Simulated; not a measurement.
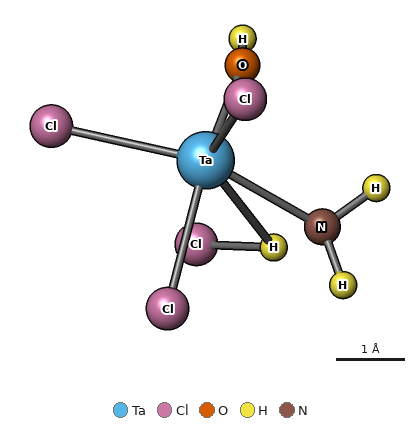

**Figure 1.** The input geometry (ball-and-stick view, seen at a tilt). Sticks mark near contacts.

# Molecular dynamics, with input and output: TaNH4Cl4O (part 1 of 4)

TaNH4Cl4O, computed with RHF/def2-SVP.

It belongs to a series of runs on one base structure; here: dynamics from the highest image of the converged band.

Output
```
Engine: dft, aarch64-unknown-linux-gnu
Functional definition: HF
  exchange = exact_x
  correlation = 0
1553 factors; integrals over basis functions are off by at most 4.9e-4 eV
mean field evaluation 1: about -55112.0922 eV, gradient 5.5e1 eV
mean field evaluation 2: about -55112.3016 eV, gradient 5.6e1 eV
mean field evaluation 4: about -55119.2095 eV, gradient 5.4e0 eV
mean field evaluation 8: about -55119.3122 eV, gradient 6.6e-1 eV
mean field -55119.31410062 eV, -2025.5974319848 hartree, gradient 6.2e-5 eV, S^2 0.000000; 0 other end points of the search recorded, 0 dependent functions left out
the calculation of the forces begins
reference -55119.31410062 eV, -2025.5974319848 hartree; 50, 50 occupied and 102, 102 virtual orbitals, 1553 factors
md step     0: t =     0.00 fs  T =   300.0 K  F+E_penalty+E_count = -55119.31410062 eV  E_kin = 0.349002 eV  conserved = -55118.96509862 eV  (40 SCF iters)
these checks for a lower state are left out or cut short: starts, cluster_reference, orbital_swaps, neighbouring_geometries, increment
1553 factors; integrals over basis functions are off by at most 5.0e-4 eV
mean field evaluation 16: about -55119.3007 eV, gradient 1.2e0 eV
mean field -55119.30445389 eV, -2025.5970774740 hartree, gradient 1.6e-5 eV, S^2 0.000000; 0 other end points of the search recorded, 0 dependent functions left out
the calculation of the forces begins
reference -55119.30445389 eV, -2025.5970774740 hartree; 50, 50 occupied and 102, 102 virtual orbitals, 1553 factors
md step     1: t =     0.50 fs  T =   291.9 K  F+E_penalty+E_count = -55119.30445389 eV  E_kin = 0.339525 eV  conserved = -55118.96492856 eV  (40 SCF iters)
[... from here on the SCF iterations and repeated set-up lines of each step are left out, up to the last step ...]
md step     2: t =     1.00 fs  T =   271.3 K  F+E_penalty+E_count = -55119.27980566 eV  E_kin = 0.315647 eV  conserved = -55118.96415857 eV  (41 SCF iters)
md step     3: t =     1.50 fs  T =   248.6 K  F+E_penalty+E_count = -55119.25241182 eV  E_kin = 0.289230 eV  conserved = -55118.96318205 eV  (41 SCF iters)
md step     4: t =     2.00 fs  T =   236.0 K  F+E_penalty+E_count = -55119.23723868 eV  E_kin = 0.274562 eV  conserved = -55118.96267708 eV  (42 SCF iters)
md step     5: t =     2.50 fs  T =   239.7 K  F+E_penalty+E_count = -55119.24191758 eV  E_kin = 0.278887 eV  conserved = -55118.96303009 eV  (42 SCF iters)
md step     6: t =     3.00 fs  T =   255.5 K  F+E_penalty+E_count = -55119.26116769 eV  E_kin = 0.297228 eV  conserved = -55118.96393930 eV  (41 SCF iters)
md step     7: t =     3.50 fs  T =   272.0 K  F+E_penalty+E_count = -55119.28114351 eV  E_kin = 0.316418 eV  conserved = -55118.96472599 eV  (41 SCF iters)
md step     8: t =     4.00 fs  T =   278.9 K  F+E_penalty+E_count = -55119.28942700 eV  E_kin = 0.324490 eV  conserved = -55118.96493721 eV  (41 SCF iters)
md step     9: t =     4.50 fs  T =   272.9 K  F+E_penalty+E_count = -55119.28209125 eV  E_kin = 0.317520 eV  conserved = -55118.96457147 eV  (41 SCF iters)
md step    10: t =     5.00 fs  T =   258.1 K  F+E_penalty+E_count = -55119.26416797 eV  E_kin = 0.300268 eV  conserved = -55118.96389999 eV  (41 SCF iters)
md step    11: t =     5.50 fs  T =   242.9 K  F+E_penalty+E_count = -55119.24575115 eV  E_kin = 0.282528 eV  conserved = -55118.96322276 eV  (41 SCF iters)
md step    12: t =     6.00 fs  T =   236.0 K  F+E_penalty+E_count = -55119.23733151 eV  E_kin = 0.274583 eV  conserved = -55118.96274851 eV  (41 SCF iters)
md step    13: t =     6.50 fs  T =   244.0 K  F+E_penalty+E_count = -55119.24638292 eV  E_kin = 0.283804 eV  conserved = -55118.96257872 eV  (42 SCF iters)
md step    14: t =     7.00 fs  T =   269.0 K  F+E_penalty+E_count = -55119.27563507 eV  E_kin = 0.312905 eV  conserved = -55118.96273006 eV  (42 SCF iters)
md step    15: t =     7.50 fs  T =   309.1 K  F+E_penalty+E_count = -55119.32278236 eV  E_kin = 0.359625 eV  conserved = -55118.96315776 eV  (41 SCF iters)
md step    16: t =     8.00 fs  T =   358.9 K  F+E_penalty+E_count = -55119.38130841 eV  E_kin = 0.417543 eV  conserved = -55118.96376564 eV  (41 SCF iters)
md step    17: t =     8.50 fs  T =   410.7 K  F+E_penalty+E_count = -55119.44223800 eV  E_kin = 0.477825 eV  conserved = -55118.96441336 eV  (41 SCF iters)
md step    18: t =     9.00 fs  T =   457.0 K  F+E_penalty+E_count = -55119.49660699 eV  E_kin = 0.531653 eV  conserved = -55118.96495409 eV  (41 SCF iters)
md step    19: t =     9.50 fs  T =   492.2 K  F+E_penalty+E_count = -55119.53792653 eV  E_kin = 0.572586 eV  conserved = -55118.96534077 eV  (41 SCF iters)
md step    20: t =    10.00 fs  T =   513.4 K  F+E_penalty+E_count = -55119.56296909 eV  E_kin = 0.597232 eV  conserved = -55118.96573682 eV  (41 SCF iters)
md step    21: t =    10.50 fs  T =   518.4 K  F+E_penalty+E_count = -55119.56940770 eV  E_kin = 0.603041 eV  conserved = -55118.96636711 eV  (41 SCF iters)
md step    22: t =    11.00 fs  T =   503.6 K  F+E_penalty+E_count = -55119.55283524 eV  E_kin = 0.585900 eV  conserved = -55118.96693521 eV  (41 SCF iters)
md step    23: t =    11.50 fs  T =   468.4 K  F+E_penalty+E_count = -55119.51120497 eV  E_kin = 0.544865 eV  conserved = -55118.96633963 eV  (41 SCF iters)
md step    24: t =    12.00 fs  T =   425.7 K  F+E_penalty+E_count = -55119.45920345 eV  E_kin = 0.495193 eV  conserved = -55118.96401040 eV  (41 SCF iters)
md step    25: t =    12.50 fs  T =   405.4 K  F+E_penalty+E_count = -55119.43341620 eV  E_kin = 0.471616 eV  conserved = -55118.96180059 eV  (41 SCF iters)
md step    26: t =    13.00 fs  T =   432.2 K  F+E_penalty+E_count = -55119.46525915 eV  E_kin = 0.502833 eV  conserved = -55118.96242569 eV  (41 SCF iters)
md step    27: t =    13.50 fs  T =   498.0 K  F+E_penalty+E_count = -55119.54481460 eV  E_kin = 0.579343 eV  conserved = -55118.96547122 eV  (41 SCF iters)
md step    28: t =    14.00 fs  T =   566.2 K  F+E_penalty+E_count = -55119.62666816 eV  E_kin = 0.658705 eV  conserved = -55118.96796356 eV  (41 SCF iters)
md step    29: t =    14.50 fs  T =   603.9 K  F+E_penalty+E_count = -55119.67082968 eV  E_kin = 0.702535 eV  conserved = -55118.96829479 eV  (41 SCF iters)
md step    30: t =    15.00 fs  T =   602.1 K  F+E_penalty+E_count = -55119.66749137 eV  E_kin = 0.700401 eV  conserved = -55118.96709010 eV  (42 SCF iters)
md step    31: t =    15.50 fs  T =   571.6 K  F+E_penalty+E_count = -55119.63057788 eV  E_kin = 0.665022 eV  conserved = -55118.96555544 eV  (41 SCF iters)
md step    32: t =    16.00 fs  T =   529.9 K  F+E_penalty+E_count = -55119.58086589 eV  E_kin = 0.616470 eV  conserved = -55118.96439552 eV  (41 SCF iters)
md step    33: t =    16.50 fs  T =   491.0 K  F+E_penalty+E_count = -55119.53499738 eV  E_kin = 0.571234 eV  conserved = -55118.96376334 eV  (41 SCF iters)
md step    34: t =    17.00 fs  T =   463.3 K  F+E_penalty+E_count = -55119.50247878 eV  E_kin = 0.538959 eV  conserved = -55118.96351985 eV  (41 SCF iters)
md step    35: t =    17.50 fs  T =   450.4 K  F+E_penalty+E_count = -55119.48734780 eV  E_kin = 0.523927 eV  conserved = -55118.96342130 eV  (40 SCF iters)
md step    36: t =    18.00 fs  T =   454.2 K  F+E_penalty+E_count = -55119.49164996 eV  E_kin = 0.528415 eV  conserved = -55118.96323476 eV  (41 SCF iters)
md step    37: t =    18.50 fs  T =   477.8 K  F+E_penalty+E_count = -55119.51875297 eV  E_kin = 0.555868 eV  conserved = -55118.96288532 eV  (41 SCF iters)
md step    38: t =    19.00 fs  T =   525.7 K  F+E_penalty+E_count = -55119.57417336 eV  E_kin = 0.611543 eV  conserved = -55118.96263043 eV  (41 SCF iters)
md step    39: t =    19.50 fs  T =   600.4 K  F+E_penalty+E_count = -55119.66151627 eV  E_kin = 0.698455 eV  conserved = -55118.96306088 eV  (41 SCF iters)
md step    40: t =    20.00 fs  T =   695.5 K  F+E_penalty+E_count = -55119.77389378 eV  E_kin = 0.809150 eV  conserved = -55118.96474350 eV  (41 SCF iters)
md step    41: t =    20.50 fs  T =   789.6 K  F+E_penalty+E_count = -55119.88627167 eV  E_kin = 0.918600 eV  conserved = -55118.96767134 eV  (41 SCF iters)
md step    42: t =    21.00 fs  T =   847.5 K  F+E_penalty+E_count = -55119.95683009 eV  E_kin = 0.985970 eV  conserved = -55118.97086037 eV  (41 SCF iters)
md step    43: t =    21.50 fs  T =   834.7 K  F+E_penalty+E_count = -55119.94326056 eV  E_kin = 0.971037 eV  conserved = -55118.97222392 eV  (41 SCF iters)
md step    44: t =    22.00 fs  T =   743.7 K  F+E_penalty+E_count = -55119.83453103 eV  E_kin = 0.865143 eV  conserved = -55118.96938763 eV  (41 SCF iters)
md step    45: t =    22.50 fs  T =   618.7 K  F+E_penalty+E_count = -55119.68256605 eV  E_kin = 0.719771 eV  conserved = -55118.96279553 eV  (41 SCF iters)
md step    46: t =    23.00 fs  T =   542.3 K  F+E_penalty+E_count = -55119.58900043 eV  E_kin = 0.630828 eV  conserved = -55118.95817246 eV  (40 SCF iters)
md step    47: t =    23.50 fs  T =   568.4 K  F+E_penalty+E_count = -55119.62176357 eV  E_kin = 0.661226 eV  conserved = -55118.96053721 eV  (41 SCF iters)
md step    48: t =    24.00 fs  T =   670.8 K  F+E_penalty+E_count = -55119.74703021 eV  E_kin = 0.780425 eV  conserved = -55118.96660557 eV  (41 SCF iters)
md step    49: t =    24.50 fs  T =   775.7 K  F+E_penalty+E_count = -55119.87269757 eV  E_kin = 0.902417 eV  conserved = -55118.97028053 eV  (41 SCF iters)
md step    50: t =    25.00 fs  T =   829.3 K  F+E_penalty+E_count = -55119.93491626 eV  E_kin = 0.964715 eV  conserved = -55118.97020142 eV  (41 SCF iters)
md step    51: t =    25.50 fs  T =   822.0 K  F+E_penalty+E_count = -55119.92460000 eV  E_kin = 0.956293 eV  conserved = -55118.96830690 eV  (41 SCF iters)
md step    52: t =    26.00 fs  T =   771.5 K  F+E_penalty+E_count = -55119.86379588 eV  E_kin = 0.897505 eV  conserved = -55118.96629067 eV  (41 SCF iters)
md step    53: t =    26.50 fs  T =   701.4 K  F+E_penalty+E_count = -55119.78058551 eV  E_kin = 0.815912 eV  conserved = -55118.96467384 eV  (41 SCF iters)
md step    54: t =    27.00 fs  T =   632.8 K  F+E_penalty+E_count = -55119.69953848 eV  E_kin = 0.736192 eV  conserved = -55118.96334698 eV  (41 SCF iters)
md step    55: t =    27.50 fs  T =   584.1 K  F+E_penalty+E_count = -55119.64173041 eV  E_kin = 0.679525 eV  conserved = -55118.96220549 eV  (41 SCF iters)
md step    56: t =    28.00 fs  T =   570.6 K  F+E_penalty+E_count = -55119.62529263 eV  E_kin = 0.663860 eV  conserved = -55118.96143309 eV  (42 SCF iters)
md step    57: t =    28.50 fs  T =   602.4 K  F+E_penalty+E_count = -55119.66222143 eV  E_kin = 0.700829 eV  conserved = -55118.96139228 eV  (42 SCF iters)
md step    58: t =    29.00 fs  T =   679.6 K  F+E_penalty+E_count = -55119.75293664 eV  E_kin = 0.790610 eV  conserved = -55118.96232659 eV  (41 SCF iters)
md step    59: t =    29.50 fs  T =   789.6 K  F+E_penalty+E_count = -55119.88277141 eV  E_kin = 0.918534 eV  conserved = -55118.96423696 eV  (42 SCF iters)
md step    60: t =    30.00 fs  T =   907.1 K  F+E_penalty+E_count = -55120.02229590 eV  E_kin = 1.055311 eV  conserved = -55118.96698531 eV  (41 SCF iters)
md step    61: t =    30.50 fs  T =   997.4 K  F+E_penalty+E_count = -55120.13047283 eV  E_kin = 1.160269 eV  conserved = -55118.97020352 eV  (41 SCF iters)
md step    62: t =    31.00 fs  T =  1022.7 K  F+E_penalty+E_count = -55120.16240447 eV  E_kin = 1.189739 eV  conserved = -55118.97266547 eV  (41 SCF iters)
md step    63: t =    31.50 fs  T =   961.3 K  F+E_penalty+E_count = -55120.09007662 eV  E_kin = 1.118279 eV  conserved = -55118.97179725 eV  (41 SCF iters)
md step    64: t =    32.00 fs  T =   837.0 K  F+E_penalty+E_count = -55119.93946378 eV  E_kin = 0.973761 eV  conserved = -55118.96570240 eV  (41 SCF iters)
md step    65: t =    32.50 fs  T =   732.4 K  F+E_penalty+E_count = -55119.81025534 eV  E_kin = 0.852008 eV  conserved = -55118.95824751 eV  (41 SCF iters)
md step    66: t =    33.00 fs  T =   735.2 K  F+E_penalty+E_count = -55119.81301626 eV  E_kin = 0.855261 eV  conserved = -55118.95775483 eV  (41 SCF iters)
md step    67: t =    33.50 fs  T =   851.0 K  F+E_penalty+E_count = -55119.95489248 eV  E_kin = 0.990048 eV  conserved = -55118.96484452 eV  (41 SCF iters)
md step    68: t =    34.00 fs  T =   997.4 K  F+E_penalty+E_count = -55120.13162809 eV  E_kin = 1.160260 eV  conserved = -55118.97136821 eV  (41 SCF iters)
md step    69: t =    34.50 fs  T =  1087.7 K  F+E_penalty+E_count = -55120.23817923 eV  E_kin = 1.265387 eV  conserved = -55118.97279235 eV  (41 SCF iters)
md step    70: t =    35.00 fs  T =  1091.8 K  F+E_penalty+E_count = -55120.24068619 eV  E_kin = 1.270125 eV  conserved = -55118.97056148 eV  (41 SCF iters)
md step    71: t =    35.50 fs  T =  1028.6 K  F+E_penalty+E_count = -55120.16380140 eV  E_kin = 1.196566 eV  conserved = -55118.96723525 eV  (41 SCF iters)
md step    72: t =    36.00 fs  T =   936.9 K  F+E_penalty+E_count = -55120.05416231 eV  E_kin = 1.089923 eV  conserved = -55118.96423888 eV  (41 SCF iters)
md step    73: t =    36.50 fs  T =   854.9 K  F+E_penalty+E_count = -55119.95669194 eV  E_kin = 0.994520 eV  conserved = -55118.96217236 eV  (41 SCF iters)
md step    74: t =    37.00 fs  T =   809.8 K  F+E_penalty+E_count = -55119.90339045 eV  E_kin = 0.942123 eV  conserved = -55118.96126781 eV  (41 SCF iters)
md step    75: t =    37.50 fs  T =   814.3 K  F+E_penalty+E_count = -55119.90873180 eV  E_kin = 0.947285 eV  conserved = -55118.96144700 eV  (42 SCF iters)
md step    76: t =    38.00 fs  T =   866.4 K  F+E_penalty+E_count = -55119.97031708 eV  E_kin = 1.007924 eV  conserved = -55118.96239273 eV  (41 SCF iters)
md step    77: t =    38.50 fs  T =   953.7 K  F+E_penalty+E_count = -55120.07336430 eV  E_kin = 1.109533 eV  conserved = -55118.96383114 eV  (41 SCF iters)
md step    78: t =    39.00 fs  T =  1056.7 K  F+E_penalty+E_count = -55120.19499833 eV  E_kin = 1.229253 eV  conserved = -55118.96574553 eV  (41 SCF iters)
md step    79: t =    39.50 fs  T =  1149.4 K  F+E_penalty+E_count = -55120.30537153 eV  E_kin = 1.337138 eV  conserved = -55118.96823401 eV  (41 SCF iters)
md step    80: t =    40.00 fs  T =  1200.8 K  F+E_penalty+E_count = -55120.36788651 eV  E_kin = 1.396950 eV  conserved = -55118.97093692 eV  (42 SCF iters)
md step    81: t =    40.50 fs  T =  1181.7 K  F+E_penalty+E_count = -55120.34695936 eV  E_kin = 1.374707 eV  conserved = -55118.97225224 eV  (41 SCF iters)
md step    82: t =    41.00 fs  T =  1086.4 K  F+E_penalty+E_count = -55120.23339090 eV  E_kin = 1.263871 eV  conserved = -55118.96952022 eV  (41 SCF iters)
md step    83: t =    41.50 fs  T =   960.8 K  F+E_penalty+E_count = -55120.08013485 eV  E_kin = 1.117701 eV  conserved = -55118.96243342 eV  (41 SCF iters)
md step    84: t =    42.00 fs  T =   894.4 K  F+E_penalty+E_count = -55119.99770591 eV  E_kin = 1.040542 eV  conserved = -55118.95716436 eV  (41 SCF iters)
md step    85: t =    42.50 fs  T =   947.6 K  F+E_penalty+E_count = -55120.06267910 eV  E_kin = 1.102377 eV  conserved = -55118.96030201 eV  (41 SCF iters)
md step    86: t =    43.00 fs  T =  1084.1 K  F+E_penalty+E_count = -55120.22933806 eV  E_kin = 1.261147 eV  conserved = -55118.96819078 eV  (41 SCF iters)
md step    87: t =    43.50 fs  T =  1208.4 K  F+E_penalty+E_count = -55120.37865484 eV  E_kin = 1.405792 eV  conserved = -55118.97286268 eV  (41 SCF iters)
md step    88: t =    44.00 fs  T =  1253.9 K  F+E_penalty+E_count = -55120.43095800 eV  E_kin = 1.458664 eV  conserved = -55118.97229384 eV  (42 SCF iters)
md step    89: t =    44.50 fs  T =  1216.2 K  F+E_penalty+E_count = -55120.38374875 eV  E_kin = 1.414807 eV  conserved = -55118.96894173 eV  (41 SCF iters)
md step    90: t =    45.00 fs  T =  1131.1 K  F+E_penalty+E_count = -55120.28119924 eV  E_kin = 1.315870 eV  conserved = -55118.96532963 eV  (41 SCF iters)
md step    91: t =    45.50 fs  T =  1042.8 K  F+E_penalty+E_count = -55120.17597776 eV  E_kin = 1.213149 eV  conserved = -55118.96282884 eV  (41 SCF iters)
md step    92: t =    46.00 fs  T =   984.1 K  F+E_penalty+E_count = -55120.10662188 eV  E_kin = 1.144869 eV  conserved = -55118.96175276 eV  (41 SCF iters)
md step    93: t =    46.50 fs  T =   970.1 K  F+E_penalty+E_count = -55120.09035417 eV  E_kin = 1.128519 eV  conserved = -55118.96183513 eV  (41 SCF iters)
md step    94: t =    47.00 fs  T =  1000.5 K  F+E_penalty+E_count = -55120.12642590 eV  E_kin = 1.163917 eV  conserved = -55118.96250937 eV  (41 SCF iters)
md step    95: t =    47.50 fs  T =  1066.6 K  F+E_penalty+E_count = -55120.20419939 eV  E_kin = 1.240780 eV  conserved = -55118.96341897 eV  (40 SCF iters)
md step    96: t =    48.00 fs  T =  1155.3 K  F+E_penalty+E_count = -55120.30867153 eV  E_kin = 1.344039 eV  conserved = -55118.96463263 eV  (41 SCF iters)
md step    97: t =    48.50 fs  T =  1249.6 K  F+E_penalty+E_count = -55120.42016262 eV  E_kin = 1.453690 eV  conserved = -55118.96647306 eV  (41 SCF iters)
md step    98: t =    49.00 fs  T =  1325.2 K  F+E_penalty+E_count = -55120.51065961 eV  E_kin = 1.541617 eV  conserved = -55118.96904281 eV  (41 SCF iters)
md step    99: t =    49.50 fs  T =  1351.9 K  F+E_penalty+E_count = -55120.54415606 eV  E_kin = 1.572677 eV  conserved = -55118.97147890 eV  (41 SCF iters)
md step   100: t =    50.00 fs  T =  1306.8 K  F+E_penalty+E_count = -55120.49170809 eV  E_kin = 1.520298 eV  conserved = -55118.97140971 eV  (41 SCF iters)
md step   101: t =    50.50 fs  T =  1203.1 K  F+E_penalty+E_count = -55120.36620247 eV  E_kin = 1.399658 eV  conserved = -55118.96654410 eV  (41 SCF iters)
md step   102: t =    51.00 fs  T =  1108.5 K  F+E_penalty+E_count = -55120.24907323 eV  E_kin = 1.289525 eV  conserved = -55118.95954848 eV  (41 SCF iters)
md step   103: t =    51.50 fs  T =  1105.2 K  F+E_penalty+E_count = -55120.24415705 eV  E_kin = 1.285765 eV  conserved = -55118.95839199 eV  (41 SCF iters)
md step   104: t =    52.00 fs  T =  1205.6 K  F+E_penalty+E_count = -55120.36752235 eV  E_kin = 1.402485 eV  conserved = -55118.96503719 eV  (40 SCF iters)
md step   105: t =    52.50 fs  T =  1332.9 K  F+E_penalty+E_count = -55120.52233417 eV  E_kin = 1.550559 eV  conserved = -55118.97177500 eV  (41 SCF iters)
md step   106: t =    53.00 fs  T =  1401.6 K  F+E_penalty+E_count = -55120.60359284 eV  E_kin = 1.630592 eV  conserved = -55118.97300128 eV  (41 SCF iters)
md step   107: t =    53.50 fs  T =  1386.4 K  F+E_penalty+E_count = -55120.58277308 eV  E_kin = 1.612887 eV  conserved = -55118.96988636 eV  (41 SCF iters)
md step   108: t =    54.00 fs  T =  1317.5 K  F+E_penalty+E_count = -55120.49858454 eV  E_kin = 1.532710 eV  conserved = -55118.96587421 eV  (41 SCF iters)
md step   109: t =    54.50 fs  T =  1241.9 K  F+E_penalty+E_count = -55120.40798854 eV  E_kin = 1.444711 eV  conserved = -55118.96327717 eV  (41 SCF iters)
md step   110: t =    55.00 fs  T =  1192.6 K  F+E_penalty+E_count = -55120.34997899 eV  E_kin = 1.387441 eV  conserved = -55118.96253845 eV  (41 SCF iters)
md step   111: t =    55.50 fs  T =  1180.9 K  F+E_penalty+E_count = -55120.33669758 eV  E_kin = 1.373845 eV  conserved = -55118.96285214 eV  (41 SCF iters)
md step   112: t =    56.00 fs  T =  1203.8 K  F+E_penalty+E_count = -55120.36380458 eV  E_kin = 1.400480 eV  conserved = -55118.96332457 eV  (41 SCF iters)
md step   113: t =    56.50 fs  T =  1254.7 K  F+E_penalty+E_count = -55120.42337310 eV  E_kin = 1.459673 eV  conserved = -55118.96369979 eV  (41 SCF iters)
md step   114: t =    57.00 fs  T =  1327.1 K  F+E_penalty+E_count = -55120.50821639 eV  E_kin = 1.543915 eV  conserved = -55118.96430181 eV  (40 SCF iters)
```

Cost: the run behind this (11 atoms in its input) needed 9 min of wall time on 4 threads of Arm Neoverse V1, with a peak memory of 0.5 GiB. Launch command: `dft run input.yaml --threads 4 --pin off --max-ram 5120MiB --backend cpu --events-out ev --progress --plain --runs-dir out`. The host was shared, so the time is rough. The program was a development build.
